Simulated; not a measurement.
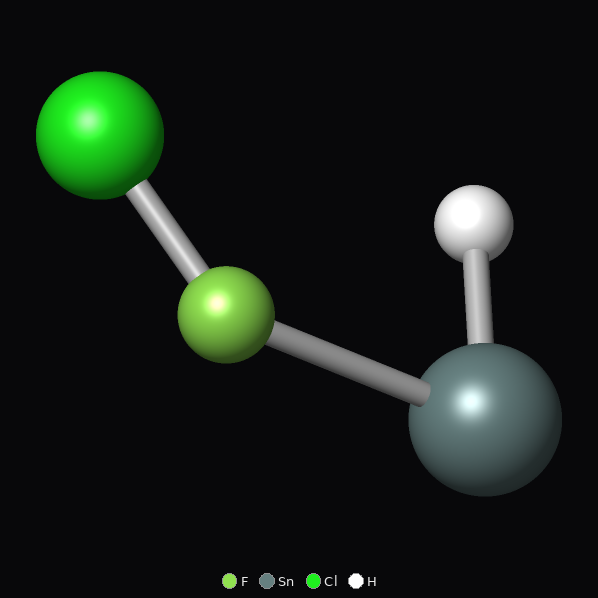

Charge +1, singlet. The computed structure is the end point of a PBE0-D4/def2-TZVP optimisation. No frequency run is at hand to confirm it as a minimum. Properties computed with RKS PBE0-D4/def2-TZVPP, core potentials on Sn.

What is the HOMO energy (Kohn–Sham orbital)?

Answer. −13.20 eV.

Give the HOMO–LUMO gap at this level.

Answer. 4.20 eV.

The PBE0-D4/def2-TZVPP run behind this (4 atoms in its input) took 1.6 s of wall time on 2 threads of AMD EPYC 7R43. The host was shared with other jobs. The program was a development build.
